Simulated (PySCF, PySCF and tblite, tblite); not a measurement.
**C₈H₁₃FO: conformers and averaged spectra**

Aim: find the conformers of C₈H₁₃FO (`COC1=CCC[C@@H](CF)C1`), weigh them, and average their properties.

Computed with tblite 0.8.0 (tight binding) and PySCF 2.14.0 (DFT, with response routines of our own); each step states its level. Atoms count from 0 throughout.

## Step 1: The starting structure

23 atoms, charge 0, multiplicity 1; geometry from: MMFF94s geometry.

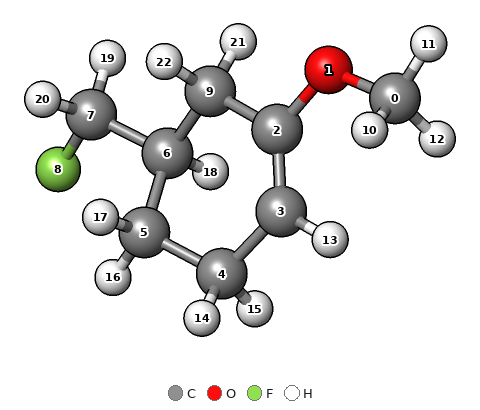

The starting geometry (carbon grey, oxygen red, fluorine green, hydrogen white), atoms numbered.

## Step 2: GFN2-xTB relaxation, conformer 1

The job: settings as JSON, then the geometry in Å.

```
{"job": {"xc": "GFN2-xTB", "basis": "xTB", "kind": "relax"}, "charge": 0, "multiplicity": 1}
C      3.404700     0.288800    -0.862900
O      2.050700     0.369700    -1.341800
C      1.046800     0.137300    -0.428900
C      1.182200    -0.146700     0.864800
C      0.028800    -0.375400     1.818400
C     -1.324700     0.053300     1.231400
C     -1.450500    -0.375500    -0.233700
C     -2.807100     0.005500    -0.793000
F     -3.777900    -0.643600    -0.089000
C     -0.331500     0.244000    -1.065400
H      3.580400     1.044800    -0.093200
H      4.056400     0.497500    -1.704300
H      3.622100    -0.711400    -0.482900
H      2.168500    -0.253100     1.322500
H      0.206300     0.185200     2.743700
H     -0.004600    -1.437600     2.082800
H     -2.124100    -0.373700     1.843400
H     -1.419400     1.139700     1.308100
H     -1.364200    -1.470100    -0.260300
H     -2.903400    -0.304000    -1.837200
H     -3.005500     1.083100    -0.723400
H     -0.309200    -0.245900    -2.048500
H     -0.529300     1.315100    -1.240700
```

Run with:

```bash
OMP_NUM_THREADS=1 python ens_run.py task.json out
```

This one command runs the whole study; its stages follow in the order run.

Output:

```text
step      E/eV     max force
  0    -885.82162    0.834
  1    -885.85371    0.328
  2    -885.86497    0.291
  3    -885.87230    0.262
  4    -885.87847    0.210
  5    -885.88436    0.164
  6    -885.88952    0.132
  7    -885.89191    0.093
  8    -885.89350    0.087
  9    -885.89469    0.076
 10    -885.89571    0.067
 11    -885.89668    0.075
 12    -885.89773    0.073
 13    -885.89880    0.070
 14    -885.89964    0.060
 15    -885.90017    0.052
 16    -885.90054    0.049
 17    -885.90087    0.039
 18    -885.90087    0.039
 19    -885.90103    0.029
 20    -885.90130    0.025
 21    -885.90144    0.035
 22    -885.90175    0.042
 23    -885.90206    0.041
 24    -885.90237    0.037
 25    -885.90262    0.033
 26    -885.90288    0.038
 27    -885.90314    0.033
 28    -885.90337    0.032
 29    -885.90359    0.036
 30    -885.90386    0.036
 31    -885.90415    0.037
 32    -885.90439    0.030
 33    -885.90455    0.028
 34    -885.90469    0.028
 35    -885.90489    0.036
 36    -885.90513    0.037
 37    -885.90532    0.025
 38    -885.90541    0.016
 39    -885.90547    0.015
 40    -885.90551    0.013
 41    -885.90554    0.012
 42    -885.90556    0.009
 43    -885.90557    0.007
 44    -885.90558    0.007
 45    -885.90559    0.007
 46    -885.90560    0.008
 47    -885.90561    0.007
 48    -885.90562    0.009
 49    -885.90564    0.009
 50    -885.90565    0.007
 51    -885.90566    0.007
 52    -885.90567    0.007
 53    -885.90569    0.008
 54    -885.90570    0.007
 55    -885.90571    0.006
 56    -885.90571    0.005
 57    -885.90572    0.004
 58    -885.90572    0.004
 59    -885.90572    0.004
 60    -885.90572    0.004
```

Gain 0.084 eV; displacement 0.07 Å root mean square.

**GFN2-xTB relaxation, conformer 2**

The job: settings as JSON, then the geometry in Å.

```
{"job": {"xc": "GFN2-xTB", "basis": "xTB", "kind": "relax"}, "charge": 0, "multiplicity": 1}
C      3.507500    -0.144300     0.138300
O      2.351000     0.705600     0.206600
C      1.120300     0.108500     0.233300
C      0.858300    -1.201900     0.168400
C     -0.523900    -1.797000     0.220100
C     -1.607400    -0.792800     0.615900
C     -1.384200     0.559700    -0.074700
C     -2.481400     1.547800     0.297200
F     -2.295600     2.693600    -0.401000
C     -0.010100     1.126900     0.303200
H      3.554500    -0.805200     1.007500
H      4.384000     0.493400     0.143400
H      3.494800    -0.714700    -0.782700
H      1.666500    -1.935600     0.100300
H     -0.544200    -2.630700     0.913600
H     -0.752600    -2.197600    -0.769300
H     -2.587700    -1.196400     0.370200
H     -1.585900    -0.663900     1.708400
H     -1.410900     0.411500    -1.153400
H     -2.481100     1.788600     1.366100
H     -3.477300     1.158700     0.030000
H      0.220500     1.965100    -0.375600
H     -0.019900     1.547400     1.329000
```

Output:

```text
step      E/eV     max force
  0    -885.80200    0.888
  1    -885.84591    0.344
  2    -885.85477    0.352
  3    -885.86329    0.277
  4    -885.87092    0.217
  5    -885.87567    0.141
  6    -885.87980    0.134
  7    -885.88288    0.099
  8    -885.88495    0.084
  9    -885.88618    0.071
 10    -885.88707    0.059
 11    -885.88798    0.063
 12    -885.88910    0.080
 13    -885.89024    0.072
 14    -885.89110    0.058
 15    -885.89163    0.051
 16    -885.89203    0.044
 17    -885.89239    0.033
 18    -885.89239    0.033
 19    -885.89256    0.028
 20    -885.89282    0.026
 21    -885.89294    0.036
 22    -885.89325    0.044
 23    -885.89364    0.050
 24    -885.89391    0.040
 25    -885.89416    0.034
 26    -885.89442    0.044
 27    -885.89467    0.045
 28    -885.89489    0.032
 29    -885.89511    0.033
 30    -885.89537    0.040
 31    -885.89565    0.049
 32    -885.89589    0.036
 33    -885.89609    0.030
 34    -885.89629    0.036
 35    -885.89654    0.042
 36    -885.89677    0.044
 37    -885.89693    0.026
 38    -885.89702    0.019
 39    -885.89709    0.020
 40    -885.89715    0.017
 41    -885.89718    0.011
 42    -885.89721    0.009
 43    -885.89722    0.009
 44    -885.89723    0.008
 45    -885.89724    0.008
 46    -885.89725    0.008
 47    -885.89726    0.009
 48    -885.89728    0.012
 49    -885.89730    0.010
 50    -885.89732    0.008
 51    -885.89733    0.007
 52    -885.89734    0.007
 53    -885.89735    0.009
 54    -885.89736    0.008
 55    -885.89737    0.007
 56    -885.89738    0.006
 57    -885.89738    0.005
 58    -885.89739    0.005
 59    -885.89740    0.005
 60    -885.89740    0.005
 61    -885.89741    0.006
 62    -885.89741    0.007
 63    -885.89742    0.006
 64    -885.89743    0.005
 65    -885.89743    0.006
 66    -885.89744    0.007
 67    -885.89745    0.006
 68    -885.89745    0.005
 69    -885.89746    0.005
 70    -885.89746    0.005
 71    -885.89747    0.005
 72    -885.89747    0.004
 73    -885.89747    0.003
```

The energy fell by 0.095 eV, and the atoms moved 0.07 Å (root mean square).

## Step 3: GFN2-xTB relaxation, conformer 3

The job: settings as JSON, then the geometry in Å.

```
{"job": {"xc": "GFN2-xTB", "basis": "xTB", "kind": "relax"}, "charge": 0, "multiplicity": 1}
C      3.444600     0.252500    -0.640700
O      2.129100     0.201900    -1.218800
C      1.065300     0.088400    -0.355200
C      1.109300     0.010400     0.975400
C     -0.106500    -0.099300     1.868400
C     -1.423600     0.179600     1.125900
C     -1.424400    -0.476000    -0.257900
C     -2.748900    -0.257400    -0.962100
F     -2.976400     1.065600    -1.122400
C     -0.266200     0.067000    -1.092600
H      3.539000     1.129100     0.007300
H      4.152700     0.350100    -1.455600
H      3.662000    -0.665300    -0.086600
H      2.061600    -0.002200     1.509700
H     -0.011700     0.612400     2.699700
H     -0.135300    -1.104800     2.303700
H     -2.255300    -0.181700     1.737500
H     -1.554800     1.259500     1.024600
H     -1.286900    -1.558300    -0.119200
H     -3.581800    -0.675500    -0.383000
H     -2.760000    -0.717200    -1.954300
H     -0.162700    -0.548800    -1.996000
H     -0.474000     1.096700    -1.423400
```

Output:

```text
step      E/eV     max force
  0    -885.81338    0.814
  1    -885.85099    0.346
  2    -885.86162    0.269
  3    -885.86933    0.254
  4    -885.87514    0.205
  5    -885.88110    0.153
  6    -885.88510    0.116
  7    -885.88700    0.129
  8    -885.88806    0.074
  9    -885.88896    0.066
 10    -885.88995    0.075
 11    -885.89067    0.080
 12    -885.89147    0.057
 13    -885.89218    0.049
 14    -885.89274    0.044
 15    -885.89308    0.040
 16    -885.89334    0.037
 17    -885.89334    0.037
 18    -885.89347    0.031
 19    -885.89377    0.028
 20    -885.89387    0.034
 21    -885.89409    0.047
 22    -885.89436    0.037
 23    -885.89451    0.027
 24    -885.89472    0.034
 25    -885.89494    0.038
 26    -885.89522    0.036
 27    -885.89550    0.047
 28    -885.89578    0.043
 29    -885.89600    0.034
 30    -885.89615    0.031
 31    -885.89627    0.030
 32    -885.89642    0.028
 33    -885.89660    0.030
 34    -885.89676    0.025
 35    -885.89687    0.023
 36    -885.89696    0.020
 37    -885.89702    0.015
 38    -885.89706    0.015
 39    -885.89709    0.013
 40    -885.89712    0.011
 41    -885.89715    0.012
 42    -885.89718    0.012
 43    -885.89719    0.008
 44    -885.89720    0.007
 45    -885.89721    0.011
 46    -885.89722    0.013
 47    -885.89723    0.008
 48    -885.89724    0.006
 49    -885.89725    0.006
 50    -885.89726    0.010
 51    -885.89728    0.011
 52    -885.89729    0.007
 53    -885.89729    0.005
 54    -885.89730    0.005
 55    -885.89730    0.005
 56    -885.89730    0.004
```

Relaxing gained 0.084 eV and moved the atoms by 0.06 Å on average (rms).

GFN2-xTB relaxation, conformer 4:

The job: settings as JSON, then the geometry in Å.

```
{"job": {"xc": "GFN2-xTB", "basis": "xTB", "kind": "relax"}, "charge": 0, "multiplicity": 1}
C      3.357800    -0.010100     0.081100
O      2.237600     0.329500    -0.756700
C      0.994000    -0.069200    -0.342000
C      0.686000    -0.733000     0.772700
C     -0.706500    -1.155400     1.170700
C     -1.731000    -0.978500     0.035500
C     -1.515700     0.325000    -0.749700
C     -1.796900     1.560900     0.113400
F     -1.781100     2.654700    -0.689300
C     -0.094000     0.360000    -1.316200
H      3.256600     0.466500     1.062400
H      4.251300     0.374000    -0.394500
H      3.449400    -1.091300     0.189100
H      1.463200    -1.028200     1.484800
H     -1.014900    -0.559200     2.040100
H     -0.700500    -2.203600     1.486700
H     -1.638100    -1.821700    -0.652300
H     -2.742200    -1.025700     0.450800
H     -2.216300     0.345400    -1.585800
H     -1.061200     1.711800     0.908600
H     -2.800300     1.505000     0.567500
H     -0.036900    -0.307500    -2.186300
H      0.135100     1.377500    -1.680400
```

Output:

```text
step      E/eV     max force
  0    -885.80362    0.865
  1    -885.84405    0.333
  2    -885.85334    0.279
  3    -885.86254    0.264
  4    -885.86733    0.213
  5    -885.87170    0.166
  6    -885.87512    0.150
  7    -885.87792    0.133
  8    -885.87983    0.077
  9    -885.88098    0.075
 10    -885.88188    0.069
 11    -885.88269    0.056
 12    -885.88356    0.073
 13    -885.88442    0.064
 14    -885.88515    0.075
 15    -885.88577    0.079
 16    -885.88637    0.065
 17    -885.88696    0.068
 18    -885.88750    0.072
 19    -885.88803    0.059
 20    -885.88865    0.073
 21    -885.88946    0.075
 22    -885.89041    0.071
 23    -885.89134    0.068
 24    -885.89210    0.067
 25    -885.89269    0.053
 26    -885.89308    0.037
 27    -885.89308    0.037
 28    -885.89322    0.032
 29    -885.89343    0.023
 30    -885.89351    0.029
 31    -885.89368    0.030
 32    -885.89379    0.027
 33    -885.89387    0.020
 34    -885.89395    0.019
 35    -885.89404    0.021
 36    -885.89414    0.029
 37    -885.89424    0.029
 38    -885.89434    0.022
 39    -885.89446    0.027
 40    -885.89457    0.024
 41    -885.89465    0.025
 42    -885.89470    0.021
 43    -885.89474    0.014
 44    -885.89478    0.014
 45    -885.89480    0.017
 46    -885.89483    0.018
 47    -885.89487    0.015
 48    -885.89491    0.016
 49    -885.89496    0.014
 50    -885.89500    0.018
 51    -885.89505    0.019
 52    -885.89510    0.020
 53    -885.89517    0.020
 54    -885.89525    0.022
 55    -885.89531    0.018
 56    -885.89536    0.013
 57    -885.89538    0.009
 58    -885.89539    0.008
 59    -885.89540    0.008
 60    -885.89541    0.007
 61    -885.89542    0.006
 62    -885.89543    0.006
 63    -885.89543    0.005
 64    -885.89544    0.004
 65    -885.89544    0.005
 66    -885.89545    0.003
```

The energy fell by 0.092 eV, and the atoms moved 0.08 Å (root mean square).

## Step 4: GFN2-xTB relaxation, conformer 5

The job: settings as JSON, then the geometry in Å.

```
{"job": {"xc": "GFN2-xTB", "basis": "xTB", "kind": "relax"}, "charge": 0, "multiplicity": 1}
C      3.308700     0.608600    -0.060500
O      2.041800     1.141100    -0.490000
C      0.937200     0.344300    -0.329800
C      0.890900    -0.878400     0.196700
C     -0.362800    -1.707100     0.342800
C     -1.564500    -1.121400    -0.417400
C     -1.627400     0.411400    -0.314100
C     -1.913900     0.877300     1.121000
F     -3.103900     0.339700     1.517900
C     -0.329100     1.023100    -0.835500
H      4.063100     1.363500    -0.265900
H      3.552700    -0.294200    -0.622200
H      3.295300     0.416600     1.027500
H      1.793200    -1.363800     0.582700
H     -0.605100    -1.791900     1.403000
H     -0.173100    -2.717900    -0.023200
H     -1.481200    -1.393500    -1.471800
H     -2.486400    -1.583000    -0.045000
H     -2.460400     0.752800    -0.934100
H     -2.010100     1.963600     1.169000
H     -1.160400     0.571300     1.841100
H     -0.318500     0.965000    -1.934600
H     -0.291000     2.099600    -0.575100
```

Output:

```text
step      E/eV     max force
  0    -885.79418    0.825
  1    -885.83146    0.308
  2    -885.84168    0.260
  3    -885.85171    0.275
  4    -885.85798    0.217
  5    -885.86283    0.160
  6    -885.86593    0.139
  7    -885.86796    0.090
  8    -885.86954    0.094
  9    -885.87065    0.083
 10    -885.87148    0.062
 11    -885.87214    0.058
 12    -885.87282    0.064
 13    -885.87351    0.059
 14    -885.87409    0.054
 15    -885.87454    0.057
 16    -885.87493    0.044
 17    -885.87530    0.039
 18    -885.87530    0.039
 19    -885.87547    0.030
 20    -885.87573    0.026
 21    -885.87586    0.042
 22    -885.87613    0.042
 23    -885.87644    0.041
 24    -885.87665    0.038
 25    -885.87687    0.041
 26    -885.87711    0.038
 27    -885.87733    0.033
 28    -885.87750    0.031
 29    -885.87768    0.028
 30    -885.87789    0.034
 31    -885.87811    0.035
 32    -885.87828    0.023
 33    -885.87842    0.023
 34    -885.87856    0.023
 35    -885.87874    0.035
 36    -885.87890    0.031
 37    -885.87902    0.017
 38    -885.87909    0.017
 39    -885.87914    0.016
 40    -885.87918    0.013
 41    -885.87920    0.009
 42    -885.87922    0.010
 43    -885.87923    0.009
 44    -885.87925    0.008
 45    -885.87926    0.009
 46    -885.87928    0.011
 47    -885.87931    0.014
 48    -885.87935    0.017
 49    -885.87938    0.013
 50    -885.87941    0.011
 51    -885.87944    0.014
 52    -885.87948    0.016
 53    -885.87951    0.014
 54    -885.87953    0.008
 55    -885.87955    0.009
 56    -885.87956    0.009
 57    -885.87957    0.009
 58    -885.87959    0.008
 59    -885.87960    0.008
 60    -885.87961    0.009
 61    -885.87963    0.012
 62    -885.87966    0.016
 63    -885.87969    0.015
 64    -885.87971    0.013
 65    -885.87974    0.012
 66    -885.87976    0.010
 67    -885.87978    0.012
 68    -885.87979    0.013
 69    -885.87980    0.011
 70    -885.87981    0.008
 71    -885.87982    0.006
 72    -885.87982    0.003
```

The energy fell by 0.086 eV, and the atoms moved 0.06 Å (root mean square).

## Step 5: Shieldings, conformer 1: PBE0/6-31G*

The job: settings as JSON, then the geometry in Å.

```
{"job": {"xc": "PBE0", "basis": "6-31G*", "kind": "nmr", "pop": true}, "charge": 0, "multiplicity": 1}
C      3.352983     0.290413    -0.863851
O      2.022873     0.347405    -1.312446
C      1.023106     0.125011    -0.401702
C      1.179580    -0.160266     0.885529
C      0.024913    -0.389571     1.815668
C     -1.288601     0.112672     1.226512
C     -1.424929    -0.372829    -0.215519
C     -2.793535    -0.028865    -0.793650
F     -3.783812    -0.718079    -0.134575
C     -0.323342     0.259269    -1.062020
H      3.545204     1.037907    -0.087120
H      3.970652     0.504757    -1.734516
H      3.602227    -0.702921    -0.476322
H      2.158773    -0.264270     1.326279
H      0.221845     0.111137     2.767015
H     -0.053840    -1.461431     2.029466
H     -2.128763    -0.246799     1.822563
H     -1.303116     1.204780     1.238343
H     -1.313985    -1.461985    -0.229682
H     -2.866176    -0.312487    -1.848832
H     -3.022735     1.035642    -0.676601
H     -0.268845    -0.204561    -2.048960
H     -0.535230     1.322057    -1.215501
```

Output:

```text
coarse grid: 18920 points
cycle   1  E = -487.1315804670  dE =  1.380e+00  |g| = 6.992e-01  |ddm| = 4.325e+00
cycle   2  E = -487.0844730432  dE =  4.711e-02  |g| = 8.923e-01  |ddm| = 1.434e+00
cycle   3  E = -487.2300467302  dE = -1.456e-01  |g| = 8.565e-02  |ddm| = 8.177e-01
cycle   4  E = -487.2312609537  dE = -1.214e-03  |g| = 4.005e-02  |ddm| = 1.072e-01
cycle   5  E = -487.2316079443  dE = -3.470e-04  |g| = 1.183e-02  |ddm| = 4.942e-02
cycle   6  E = -487.2316362598  dE = -2.832e-05  |g| = 4.658e-03  |ddm| = 1.581e-02
cycle   7  E = -487.2316414161  dE = -5.156e-06  |g| = 9.483e-04  |ddm| = 5.380e-03
final grid: 182312 points
cycle   8  E = -487.1602627674  dE = -5.628e-05  |g| = 1.288e-02  |ddm| = 3.782e-02
cycle   9  E = -487.1602338644  dE =  2.890e-05  |g| = 1.790e-02  |ddm| = 2.743e-02
cycle  10  E = -487.1603002419  dE = -6.638e-05  |g| = 2.068e-03  |ddm| = 1.639e-02
cycle  11  E = -487.1603011656  dE = -9.237e-07  |g| = 4.555e-04  |ddm| = 2.362e-03
cycle  12  E = -487.1603012068  dE = -4.121e-08  |g| = 1.774e-04  |ddm| = 5.992e-04
cycle  13  E = -487.1603012137  dE = -6.887e-09  |g| = 3.765e-05  |ddm| = 1.856e-04
cycle  14  E = -487.1603012140  dE = -3.038e-10  |g| = 1.181e-05  |ddm| = 4.699e-05
converged SCF energy = -487.1603012140

GIAO shielding tensors (ppm)
atom      isotropic    diamagn.    paramagn.     s11        s22        s33       span
  0 C      143.906     243.104     -99.198    115.646    128.755    187.318     71.673
  1 O      238.469     392.198    -153.729    139.981    276.819    298.607    158.626
  2 C       48.916     248.038    -199.122    -37.480     70.216    114.013    151.493
  3 C      105.786     256.664    -150.878     36.542    104.100    176.716    140.174
  4 C      170.651     245.413     -74.762    164.852    170.694    176.406     11.554
  5 C      168.988     245.831     -76.844    156.845    173.347    176.771     19.926
  6 C      159.181     242.055     -82.874    150.270    159.608    167.666     17.396
  7 C      111.394     244.475    -133.081     76.291     99.260    158.631     82.340
  8 F      429.240     467.971     -38.731    390.037    434.648    463.035     72.998
  9 C      166.245     250.447     -84.202    155.802    164.648    178.285     22.482
 10 H       28.934      28.085       0.849     25.565     26.679     34.558      8.993
 11 H       28.515      28.009       0.505     24.368     26.859     34.317      9.949
 12 H       28.878      28.107       0.771     25.493     26.640     34.502      9.009
 13 H       27.984      31.722      -3.739     24.152     28.985     30.813      6.661
 14 H       30.226      29.768       0.458     25.140     28.804     36.733     11.593
 15 H       30.101      30.268      -0.167     25.760     28.428     36.113     10.353
 16 H       30.176      30.544      -0.368     24.837     30.297     35.393     10.556
 17 H       31.259      31.698      -0.439     27.456     29.753     36.566      9.110
 18 H       30.217      31.337      -1.119     27.547     28.570     34.535      6.988
 19 H       27.682      28.785      -1.103     22.483     29.739     30.823      8.340
 20 H       28.064      29.273      -1.209     23.778     29.586     30.828      7.050
 21 H       30.590      31.707      -1.117     25.424     30.670     35.676     10.252
 22 H       30.699      32.025      -1.326     26.668     30.397     35.032      8.364
```

Wall time 33 s (1 thread of Arm Neoverse V1, shared host); peak memory 0.84 GiB.

This run: HOMO -6.04 eV, LUMO 1.51 eV; dipole 2.00 D.

(Part 1 of 4 ends here.)
